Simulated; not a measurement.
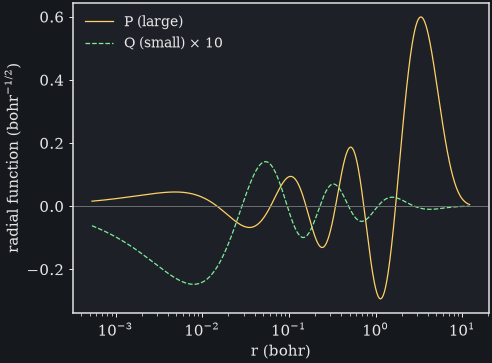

The plutonium ion Pu⁺; electrons: [Rn] 5f6 7s1 (5f5/2: 6). Level of theory: Dirac Kohn-Sham, PBE, spin-unpolarised, spherical densities, finite nucleus. Computed with the in-house radial solver.

The plot shows the large and small radial components of one occupied spinor.

Q: Which spinor (n, l, j) is it?

Answer: It is 7s1/2. The spinor has κ = −1: the large component has l = 0 and 6 radial nodes (r = 0.0148, 0.0612, 0.157, 0.344, 0.729 and 1.70 bohr), the small one has l = 1. The small component carries 0.0042 % of the norm; ⟨r⟩ = 3.79 bohr and the eigenvalue is −8.88 eV. The nodes of P give n − l − 1 and its extent picks the shell; Q has as many nodes as P for κ < 0 and one more for κ > 0.

The run behind this needed 0.21 s on one thread (processor not recorded).
